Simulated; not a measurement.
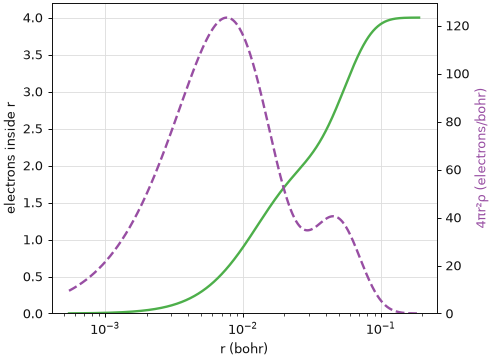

The U⁸⁸⁺ ion; electrons: [He] 2s2. All numbers are computed, not measured: scalar-relativistic Kohn-Sham, r2SCAN, spin-polarised, spherical densities, finite nucleus (the in-house radial solver).

The plot shows the number of electrons inside radius r (solid) and the radial density 4πr²ρ (dashed).

**What does the plot show?**

The count levels off at 4 electrons. Half of them lie within 0.0270 bohr, 90 % within 0.0735 bohr and 99 % within 0.112 bohr. The radial density has a minimum at 0.0294 bohr, where the count stands at 2.1; this parts the shells that the density resolves.

The run behind this took 0.05 s (wall time) on one thread (processor not recorded).
